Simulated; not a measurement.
# Geometry relaxation, with input and output: BH₃SCl₂

System: BH₃SCl₂.
Method: RKS PBE/def2-SVP.

The input holds or restrains some coordinates. It belongs to a series of runs on one base structure; here: pulled along the bonds that form and break, towards end B. Figures and captions count atoms from 1; the log counts them from 0 in places.

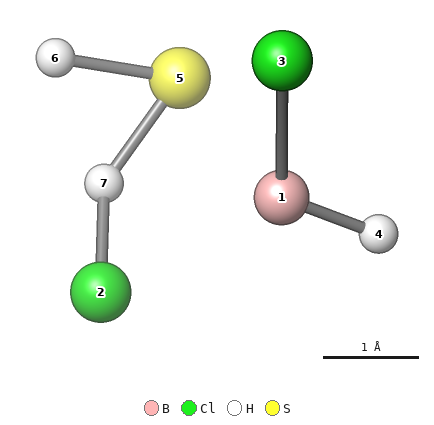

Figure 1. The structure as given in the input (ball-and-stick view, seen at a tilt; atoms are numbered from 1 in the order of the input). Bond lengths as drawn: B–Cl 1.86 Å, B–H 1.19 Å, Cl–H 1.34 Å and H–S 1.38 to 1.40 Å.

**Results in brief**

- outcome: converged under the restraints of the input
- total energy: −36579.6411 eV
- mean-field energy: −36579.6411 eV
- largest force (length of the vector) at the end, held atoms and coordinates included: 0.877 eV/Å
- hardware: 2 threads of Intel Xeon @ 2.50GHz (Skylake/Cascade Lake), 32 GiB of memory available, shared host
- wall time: 15 s (CPU time 29 s)
- peak memory: 0.14 GiB

**Input file**
```yaml
crystal:
  periodic: [false, false, false]
  atoms:
    - { symbol: B, position_ang: [0.0, 0.0, 0.0] }
    - { symbol: Cl, position_ang: [0.0, 0.0, 2.21] }
    - { symbol: Cl, position_ang: [1.6108, 0.0, -0.93] }
    - { symbol: H, position_ang: [-1.0305, 0.0, -0.595] }
    - { symbol: S, position_ang: [0.4671, 2.0251, 0.6906] }
    - { symbol: H, position_ang: [1.5159, 1.9729, 1.6165] }
    - { symbol: H, position_ang: [0.2893, 1.2542, 1.8263] }
basis:
  gaussian: { orbitals: def2-SVP }
hamiltonian:
  xc: pbe
relax:
  f_tol: 0.15
  max_steps: 25
  restrain:
    - { distance: [0, 4], at: 1.89, k: 30.0 }
    - { distance: [6, 1], at: 1.37, k: 30.0 }
    - { distance: [0, 1], at: 3.06, k: 30.0 }
    - { distance: [6, 4], at: 2.6, k: 30.0 }
```

Command:
```bash
dft run input.yaml --threads 2 --pin off --max-ram 3072MiB --backend cpu --events-out ev --progress --plain --runs-dir out
```

**Output**
```
The last accepted step is kept in [file] (removed where the run ends without a failure and the disk answers)
Engine: dft, x86_64-unknown-linux-gnu
Functional definition: PBE
  parameter kappa = 0.804
  parameter beta = 0.06672455060314922
  exchange = pbe_x(kappa = kappa, mu = beta*pi^2/3)
  correlation = pbe_c(beta = beta)
923 factors; their error is unknown
mean field evaluation 1: about -36574.8060 eV, gradient 1.7e1 eV
mean field evaluation 2: about -36574.5723 eV, gradient 2.0e1 eV
mean field evaluation 4: about -36575.7928 eV, gradient 1.5e0 eV
mean field evaluation 8: about -36575.8023 eV, gradient 4.7e-2 eV
mean field evaluation 16: about -36575.7529 eV, gradient 2.1e-5 eV
mean field -36575.75287054 eV, -1344.1341260567 hartree, gradient 2.1e-5 eV, S^2 0.000000; 0 other end points of the search recorded, 0 dependent functions left out
the calculation of the forces begins
reference -36575.75289738 eV, -1344.1341270429 hartree; 29, 29 occupied and 54, 54 virtual orbitals, 923 factors
relax step   1: F+E_penalty+E_count = -36575.75287054 eV  Δ(F+E_penalty+E_count) = +0.000e0 eV  max|allowed force component| = 7.360e0 eV/Å  E_restraint = 34.37487004 eV  max|allowed force component, restraints' pulls added| = 3.615e1 eV/Å  Δτ_max = 0.0000 Å  (27 SCF iters, accepted)
  distance B 0 - S 4 = 2.1900 Å
  distance H 6 - Cl 1 = 1.3431 Å
  distance B 0 - Cl 1 = 2.2100 Å
  distance H 6 - S 4 = 1.3841 Å
these checks for a lower state are left out or cut short: starts, cluster_reference, orbital_swaps, neighbouring_geometries, increment
923 factors; their error is unknown
mean field -36577.15065564 eV, -1344.1854937116 hartree, gradient 1.4e-5 eV, S^2 0.000000; 0 other end points of the search recorded, 0 dependent functions left out
[... from here on the field's lines of each further geometry are left out, up to the last ...]
relax step   2: F+E_penalty+E_count = -36577.15065564 eV  Δ(F+E_penalty+E_count) = -1.398e0 eV  max|allowed force component| = 3.406e0 eV/Å  E_restraint = 17.00562592 eV  max|allowed force component, restraints' pulls added| = 2.342e1 eV/Å  Δτ_max = 0.1950 Å  (34 SCF iters, accepted)
relax step   3: F+E_penalty+E_count = -36577.63440945 eV  Δ(F+E_penalty+E_count) = -4.838e-1 eV  max|allowed force component| = 3.072e0 eV/Å  E_restraint = 5.58691217 eV  max|allowed force component, restraints' pulls added| = 1.282e1 eV/Å  Δτ_max = 0.1947 Å  (33 SCF iters, accepted)
relax step   4: F+E_penalty+E_count = -36578.15820776 eV  Δ(F+E_penalty+E_count) = -5.238e-1 eV  max|allowed force component| = 2.772e0 eV/Å  E_restraint = 0.75990960 eV  max|allowed force component, restraints' pulls added| = 4.829e0 eV/Å  Δτ_max = 0.1946 Å  (29 SCF iters, accepted)
relax step   5: F+E_penalty+E_count = -36578.99165882 eV  Δ(F+E_penalty+E_count) = -8.335e-1 eV  max|allowed force component| = 1.369e0 eV/Å  E_restraint = 0.01757535 eV  max|allowed force component, restraints' pulls added| = 1.369e0 eV/Å  Δτ_max = 0.1939 Å  (29 SCF iters, accepted)
relax step   6: F+E_penalty+E_count = -36579.30946803 eV  Δ(F+E_penalty+E_count) = -3.178e-1 eV  max|allowed force component| = 1.064e0 eV/Å  E_restraint = 0.01207502 eV  max|allowed force component, restraints' pulls added| = 6.905e-1 eV/Å  Δτ_max = 0.1947 Å  (29 SCF iters, accepted)
relax step   7: F+E_penalty+E_count = -36579.45115770 eV  Δ(F+E_penalty+E_count) = -1.417e-1 eV  max|allowed force component| = 1.050e0 eV/Å  E_restraint = 0.01487265 eV  max|allowed force component, restraints' pulls added| = 6.610e-1 eV/Å  Δτ_max = 0.1998 Å  (27 SCF iters, accepted)
relax step   8: F+E_penalty+E_count = -36579.54657406 eV  Δ(F+E_penalty+E_count) = -9.542e-2 eV  max|allowed force component| = 1.226e0 eV/Å  E_restraint = 0.01497755 eV  max|allowed force component, restraints' pulls added| = 7.642e-1 eV/Å  Δτ_max = 0.1998 Å  (27 SCF iters, accepted)
relax step   9: F+E_penalty+E_count = -36579.61726805 eV  Δ(F+E_penalty+E_count) = -7.069e-2 eV  max|allowed force component| = 9.455e-1 eV/Å  E_restraint = 0.02167908 eV  max|allowed force component, restraints' pulls added| = 2.872e-1 eV/Å  Δτ_max = 0.2000 Å  (28 SCF iters, accepted)
relax step  10: F+E_penalty+E_count = -36579.63497161 eV  Δ(F+E_penalty+E_count) = -1.770e-2 eV  max|allowed force component| = 8.976e-1 eV/Å  E_restraint = 0.02933726 eV  max|allowed force component, restraints' pulls added| = 2.053e-1 eV/Å  Δτ_max = 0.1408 Å  (27 SCF iters, accepted)
relax step  11: F+E_penalty+E_count = -36579.64317896 eV  Δ(F+E_penalty+E_count) = -8.207e-3 eV  max|allowed force component| = 9.036e-1 eV/Å  E_restraint = 0.03103760 eV  max|allowed force component, restraints' pulls added| = 2.247e-1 eV/Å  Δτ_max = 0.0949 Å  (27 SCF iters, accepted)
the calculation of the forces begins
reference -36579.64109034 eV, -1344.2770154986 hartree; 29, 29 occupied and 54, 54 virtual orbitals, 923 factors
relax step  12: F+E_penalty+E_count = -36579.64106164 eV  Δ(F+E_penalty+E_count) = +2.117e-3 eV  max|allowed force component| = 8.593e-1 eV/Å  E_restraint = 0.02639913 eV  max|allowed force component, restraints' pulls added| = 8.525e-2 eV/Å  Δτ_max = 0.0530 Å  (23 SCF iters, accepted)
  distance B 0 - S 4 = 1.8610 Å
  distance H 6 - Cl 1 = 1.3404 Å
  distance B 0 - Cl 1 = 3.0659 Å
  distance H 6 - S 4 = 2.5976 Å
923 factors; their error is unknown
mean field evaluation 96: about -36579.6007 eV, gradient 5.7e0 eV
```

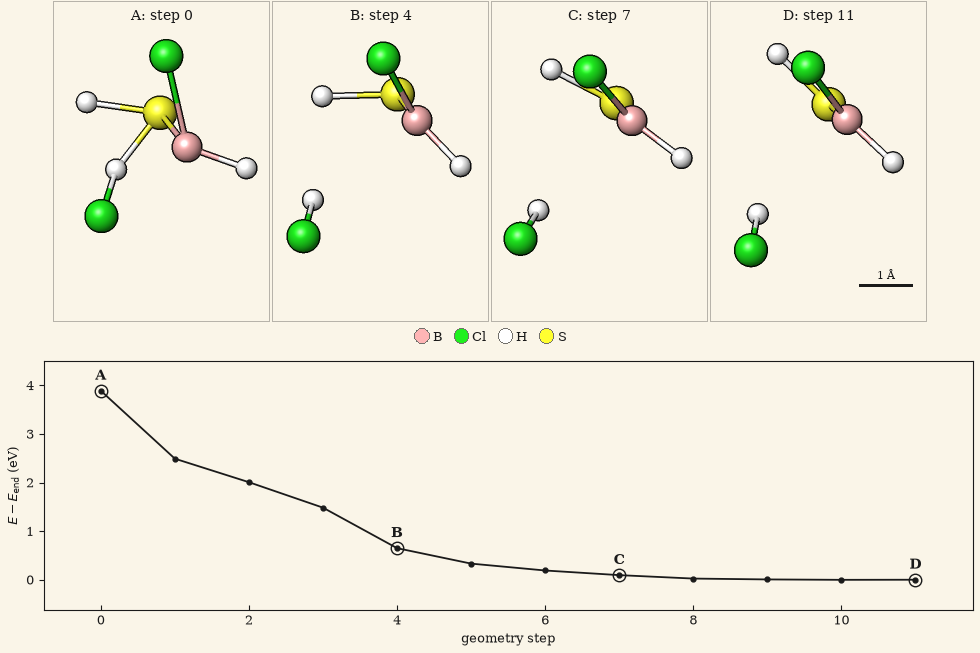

Figure 2. Frames of the restrained relaxation (ball-and-stick view, seen at a tilt) above the curves, on which the letters mark them (the first geometry is step 0 here and step 1 in the log).

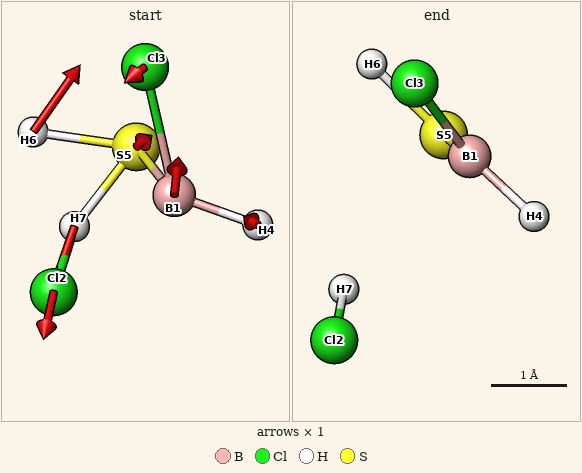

Figure 3. Before (left) and after (right) the restrained relaxation, at one scale (ball-and-stick view, seen at a tilt). The red arrows give the displacements, at true length. The largest move after the best rigid fit is that of H6, 1.11 Å. By element the largest moves are H 1.11 Å, Cl 0.80 Å, B 0.70 Å, S 0.37 Å. Distances before and after: S5–H7 1.384 → 2.598 Å, B1–S5 2.190 → 1.861 Å, B1–Cl3 1.860 → 1.752 Å, S5–H6 1.400 → 1.365 Å. Bonds break: S5–H7 (1.38 → 2.60 Å). Among the angles that change: Cl3–B1–S5 88.5° → 122.0°, B1–S5–H6 109.5° → 96.8°, H4–B1–S5 110.0° → 116.4°. Over 11 geometry steps the energy falls by 3.888 eV. The largest force component goes from 7.4 to 0.86 eV/Å. (Atoms are counted from 1 in the order of the input.)

```
mean field -36579.64106164 eV, -1344.2770144439 hartree, gradient 6.8e-5 eV, S^2 0.000000; 1 other end points of the search recorded, 0 dependent functions left out
the calculation of the forces begins
reference -36579.64109034 eV, -1344.2770154986 hartree; 29, 29 occupied and 54, 54 virtual orbitals, 923 factors
Total energy: -36579.64109034 eV, -1344.2770154986 hartree
Atom 0 at     0.246621     0.582988    -0.178353 Å, force     0.001746     0.839533     0.100261 eV/Å
Atom 1 at    -0.244905    -0.591104     2.610901 Å, force     0.115343     0.841961     0.049951 eV/Å
Atom 2 at     1.662346    -0.343608    -0.631748 Å, force     0.005158     0.003686     0.004817 eV/Å
Atom 3 at    -0.869913     0.164388    -0.385197 Å, force     0.070377     0.024595     0.010171 eV/Å
Atom 4 at     0.371498     2.330647     0.448846 Å, force    -0.059579    -0.847917    -0.216877 eV/Å
Atom 5 at     1.733803     2.384504     0.507037 Å, force    -0.000596    -0.002552    -0.005239 eV/Å
Atom 6 at    -0.046849     0.724385     2.446915 Å, force    -0.132449    -0.859306     0.056916 eV/Å
Dipole moment:     0.174937     0.273455     0.006637 e Å
```

**Trajectory as extended XYZ (Å, eV, eV/Å), 12 frames, from step=1 to step=12**
```
7
Properties=species:S:1:pos:R:3:forces:R:3 step=1 energy=-36575.75287
B     0.0000    0.0000    0.0000    3.4283   3.2854   0.7702
Cl    0.0000    0.0000    2.2100   -1.4634  -7.3597   2.0504
Cl    1.6108    0.0000   -0.9300   -0.7983  -2.0431   0.0899
H    -1.0305    0.0000   -0.5950   -0.6134  -0.4448   0.3099
S     0.4671    2.0251    0.6906    0.2450   4.9344  -3.3765
H     1.5159    1.9729    1.6165    0.3612  -0.1537  -1.4547
H     0.2893    1.2542    1.8263   -1.1594   1.7814   1.6107
7
Properties=species:S:1:pos:R:3:forces:R:3 step=2 energy=-36577.15066
B     0.0354    0.1047   -0.1096    3.0106   3.4058   0.5375
Cl   -0.0142   -0.0732    2.3901   -0.4259  -2.5250   0.5766
Cl    1.6238   -0.0227   -0.9449   -0.4914  -2.1201  -0.2539
H    -1.0399   -0.0037   -0.5986   -0.5504  -0.5701   0.2145
S     0.4901    2.0875    0.5255   -0.1201   1.0991   0.8535
H     1.5035    1.9742    1.5814   -0.7274  -0.1416  -1.9564
H     0.2538    1.1855    1.9745   -0.6954   0.8519   0.0282
7
Properties=species:S:1:pos:R:3:forces:R:3 step=3 energy=-36577.63441
B     0.0791    0.2300   -0.2191    1.4278   3.0725   0.3361
Cl   -0.0254   -0.1269    2.5282   -0.1336  -0.9626   0.2844
Cl    1.6273   -0.0533   -0.9555    0.3501  -2.3009  -0.7070
H    -1.0429   -0.0130   -0.5942    0.0898  -0.4379   0.2739
S     0.5101    2.1299    0.3572   -0.0146   0.2851   2.4452
H     1.4811    1.9725    1.5491   -1.3430   0.0195  -2.5259
H     0.2233    1.1131    2.1527   -0.3765   0.3244  -0.1067
7
Properties=species:S:1:pos:R:3:forces:R:3 step=4 energy=-36578.15821
B     0.1176    0.3705   -0.3058    0.4799   1.7607   0.0510
Cl   -0.0407   -0.1946    2.6229    0.0068  -0.2322   0.1307
Cl    1.6403   -0.1199   -0.9733    0.3120  -1.8938  -0.4993
H    -1.0258   -0.0194   -0.5798    0.7376   0.0402   0.2515
S     0.5236    2.1772    0.2391    0.0618   0.2562   2.7718
H     1.4409    1.9748    1.4763   -1.3187   0.1135  -2.6430
H     0.1968    1.0636    2.3390   -0.2793  -0.0445  -0.0627
7
Properties=species:S:1:pos:R:3:forces:R:3 step=5 energy=-36578.99166
B     0.1733    0.4990   -0.3361    0.4885   0.5452  -0.1278
Cl   -0.0431   -0.2926    2.6275    0.2078   1.1101  -0.0086
Cl    1.6426   -0.2587   -0.9545   -0.3013  -0.5319   0.1519
H    -0.9462    0.0224   -0.5381    0.5234   0.3077   0.0448
S     0.4765    2.2667    0.2478   -0.1016  -0.3538   1.2575
H     1.4076    1.9736    1.2853   -0.4442   0.1717  -1.3686
H     0.1420    1.0417    2.4866   -0.3726  -1.2492   0.0508
7
Properties=species:S:1:pos:R:3:forces:R:3 step=6 energy=-36579.30947
B     0.2167    0.5442   -0.3233   -0.5536   0.9531   0.1760
Cl   -0.0056   -0.3481    2.6077    0.0643   0.9483   0.1004
Cl    1.5997   -0.3326   -0.8608    0.6163  -0.4831  -0.0286
H    -0.8870    0.0815   -0.5415    0.0964   0.2480  -0.0242
S     0.3967    2.3096    0.3057    0.0041  -0.8752   0.4416
H     1.4818    2.0042    1.1079   -0.0493   0.2734  -0.6243
H     0.0503    0.9934    2.5227   -0.1781  -1.0645  -0.0410
7
Properties=species:S:1:pos:R:3:forces:R:3 step=7 energy=-36579.45116
B     0.1956    0.5815   -0.2676   -0.2237   0.9029   0.0287
Cl    0.0034   -0.4566    2.6188    0.0029   0.9644  -0.0153
Cl    1.5834   -0.3772   -0.6688    0.4201  -0.2870   0.0230
H    -0.9025    0.1431   -0.5321   -0.0016   0.2255  -0.0130
S     0.3786    2.3620    0.2982   -0.0330  -1.0500   0.3524
H     1.5575    2.1302    0.9724   -0.0502   0.2161  -0.4728
H     0.0365    0.8693    2.3976   -0.1145  -0.9719   0.0972
7
Properties=species:S:1:pos:R:3:forces:R:3 step=8 energy=-36579.54657
B     0.1938    0.5769   -0.2312    0.1387   0.8635  -0.1790
Cl    0.0007   -0.5004    2.6317   -0.0771   0.9431   0.0159
Cl    1.6020   -0.4021   -0.6179   -0.0548   0.0959   0.1472
H    -0.8996    0.1970   -0.5807   -0.0323   0.0404   0.1024
S     0.3315    2.3472    0.3630    0.7181  -1.2263   0.2694
H     1.6513    2.2034    0.8119   -0.6841   0.2426  -0.4204
H    -0.0270    0.8301    2.4416   -0.0084  -0.9593   0.0645
7
Properties=species:S:1:pos:R:3:forces:R:3 step=9 energy=-36579.61727
B     0.2093    0.5822   -0.2223    0.0850   0.9420   0.1536
Cl   -0.1152   -0.5595    2.6073    0.0475   0.9050   0.0800
Cl    1.6263   -0.3984   -0.5387   -0.0234   0.0453  -0.0271
H    -0.8975    0.2227   -0.5379   -0.0301  -0.0872  -0.0010
S     0.3259    2.3328    0.4105    0.2213  -0.9455  -0.1608
H     1.6788    2.3046    0.6416   -0.1732   0.0784  -0.0756
H     0.0249    0.7679    2.4579   -0.1271  -0.9379   0.0309
7
Properties=species:S:1:pos:R:3:forces:R:3 step=10 energy=-36579.63497
B     0.2186    0.5853   -0.1903    0.0686   0.8976   0.0830
Cl   -0.2555   -0.5718    2.6093    0.1972   0.7083   0.0543
Cl    1.6467   -0.3642   -0.5440    0.0232  -0.0163  -0.0195
H    -0.8857    0.1872   -0.4787    0.0246   0.0054   0.0519
S     0.3376    2.3377    0.4309   -0.0429  -0.8683  -0.1972
H     1.6967    2.3724    0.5562   -0.0100  -0.0039  -0.0275
H     0.0942    0.7055    2.4350   -0.2607  -0.7229   0.0550
7
Properties=species:S:1:pos:R:3:forces:R:3 step=11 energy=-36579.64318
B     0.2368    0.5870   -0.1712    0.1720   0.9036   0.0962
Cl   -0.2679   -0.5944    2.6124    0.1426   0.7161   0.0500
Cl    1.6605   -0.3419   -0.5942    0.0126  -0.0120  -0.0118
H    -0.8686    0.1719   -0.4051   -0.0769  -0.0221   0.0185
S     0.3651    2.3361    0.4536   -0.0979  -0.8485  -0.2320
H     1.7273    2.3918    0.4888    0.0171  -0.0117   0.0168
H    -0.0006    0.7018    2.4341   -0.1695  -0.7254   0.0623
7
Properties=species:S:1:pos:R:3:forces:R:3 step=12 energy=-36579.64106
B     0.2466    0.5830   -0.1784    0.0017   0.8395   0.1003
Cl   -0.2449   -0.5911    2.6109    0.1153   0.8420   0.0500
Cl    1.6623   -0.3436   -0.6317    0.0052   0.0037   0.0048
H    -0.8699    0.1644   -0.3852    0.0704   0.0246   0.0102
S     0.3715    2.3306    0.4488   -0.0596  -0.8479  -0.2169
H     1.7338    2.3845    0.5070   -0.0006  -0.0026  -0.0052
H    -0.0468    0.7244    2.4469   -0.1324  -0.8593   0.0569
```
